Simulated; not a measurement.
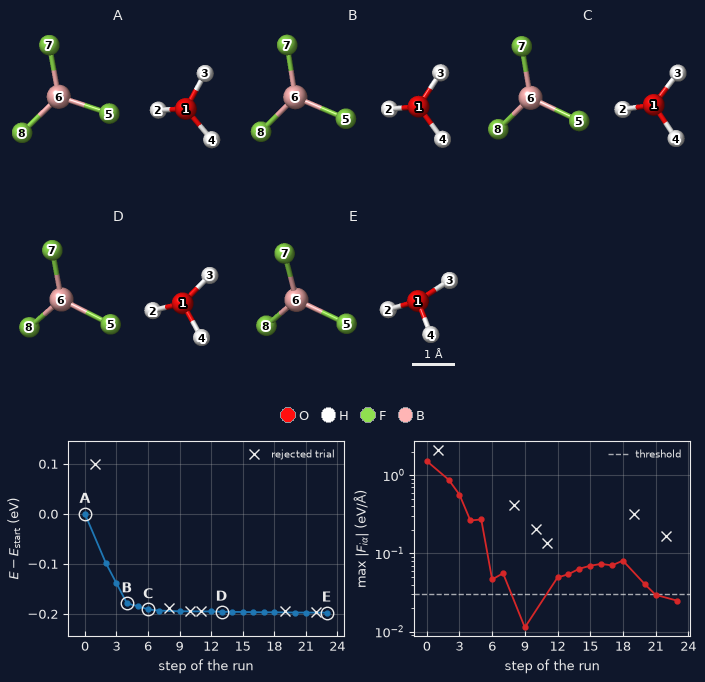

Frames of a relaxation of BH₃OF₃ (charge +1) (coarse preliminary run), marked on the history of the run. Style: ball-and-stick. Shown at a tilt.

These are results of RKS PBE-D4/def2-SVP, not measurements.

The input:
```yaml
crystal:
  periodic: [false, false, false]
  atoms:
    - {symbol: O, position_ang: [0.260700, 0.065100, -1.909300]}
    - {symbol: H, position_ang: [0.067900, -0.137900, -0.948700]}
    - {symbol: H, position_ang: [-0.405300, 0.672800, -2.295300]}
    - {symbol: H, position_ang: [0.341400, -0.758600, -2.434100]}
    - {symbol: F, position_ang: [-0.198600, -0.479600, 0.712900]}
    - {symbol: B, position_ang: [-0.105600, 0.020000, 1.956800]}
    - {symbol: F, position_ang: [-0.555500, 1.221500, 2.089800]}
    - {symbol: F, position_ang: [0.594800, -0.603300, 2.827900]}
basis:
  gaussian: {orbitals: def2-SVP}
total_charge: 1
hamiltonian: {xc: pbe, dispersion: d4}
relax: {f_tol: 0.03, max_steps: 250}
```

Command:
```bash
dft run in.yaml --threads 4 --pin off --events-out ev --progress --plain --max-ram 9574MiB
```

> Describe the path.

The atom that moves furthest after the best rigid fit is H3 (0.60 Å). Largest moves by element: H 0.60 Å, F 0.58 Å, O 0.26 Å, B 0.17 Å. Some distances before and after: F5–B6 1.344 → 1.392 Å, O1–H2 1.001 → 1.042 Å, B6–F8 1.280 → 1.296 Å, B6–F7 1.290 → 1.304 Å. Among the angles between lasting bonds that change: F5–B6–F8 119.1° → 117.0°. Over 17 accepted moves (23 points after the start) the energy falls by 0.197 eV. The largest force component goes from 1.5 to 0.025 eV/Å. The line search rejected the trial steps at points 1, 8, 10, 11, 19, 22 of the run. The forces were under the threshold at step 9, but the run went on from there. From step 0 to 4: F5 moves most (0.19 Å), energy −0.179 eV. From step 4 to 6: F8 moves most (0.16 Å), energy −0.012 eV. From step 6 to 13: H4 moves most (0.20 Å), energy −0.005 eV. From step 13 to 23: H atoms move most (0.21 Å), energy −0.002 eV.

```
step  E − E(0), eV  largest force component, eV/Å      note
   0        0.0000                         1.5184          
   1        0.0990                         2.1267  rejected
   2       -0.0988                         0.8794          
   3       -0.1387                         0.5655          
   4       -0.1789                         0.2642          
   5       -0.1843                         0.2719          
   6       -0.1908                         0.0465          
   7       -0.1932                         0.0558          
   8       -0.1879                         0.4164  rejected
   9       -0.1946                         0.0113          
  10       -0.1941                         0.2037  rejected
  11       -0.1945                         0.1379  rejected
  12       -0.1949                         0.0493          
  13       -0.1955                         0.0542          
  14       -0.1957                         0.0637          
  15       -0.1960                         0.0696          
  16       -0.1963                         0.0735          
  17       -0.1966                         0.0704          
  18       -0.1966                         0.0810          
  19       -0.1939                         0.3231  rejected
  20       -0.1971                         0.0406          
  21       -0.1972                         0.0296          
  22       -0.1966                         0.1681  rejected
  23       -0.1973                         0.0249
```

Cost: the run behind this (8 atoms in its input) took 13 s on 4 threads of Arm Neoverse V2. The host was shared with other jobs. The program was a development build.
